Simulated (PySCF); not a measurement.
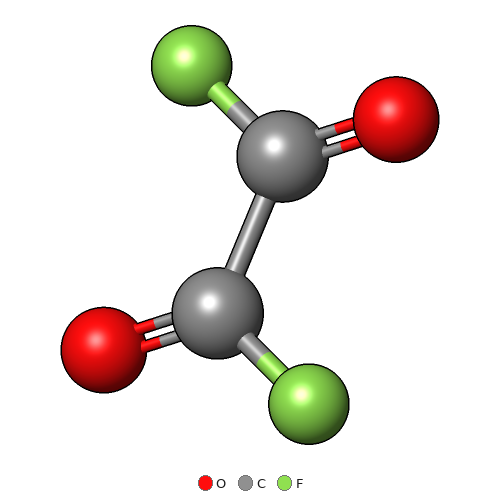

Computed geometry: PBE0-D3(BJ)/def2-TZVP optimisation. No frequency run is at hand to confirm it as a minimum. Properties computed with ωB97X-D/aug-cc-pVTZ, gas phase (PySCF 2.14.0). Excitations: vertical, linear response.

Q: Give the HOMO–LUMO gap at this level.

A: 10.23 eV.

Q: What is the lowest vertical singlet excitation?

A: 4.46 eV.

Q: Estimate the HOMO energy (Kohn–Sham orbital).

A: −11.63 eV.

Q: What is the brightest of the 10 lowest singlets?

A: 8.10 eV.

Cost: the TDDFT wB97X-D/aug-cc-pVTZ run behind this (6 atoms in its input) took 66 s on one thread of Arm Neoverse V2, with a peak memory of 0.92 GiB. The host was shared, so the time is rough.
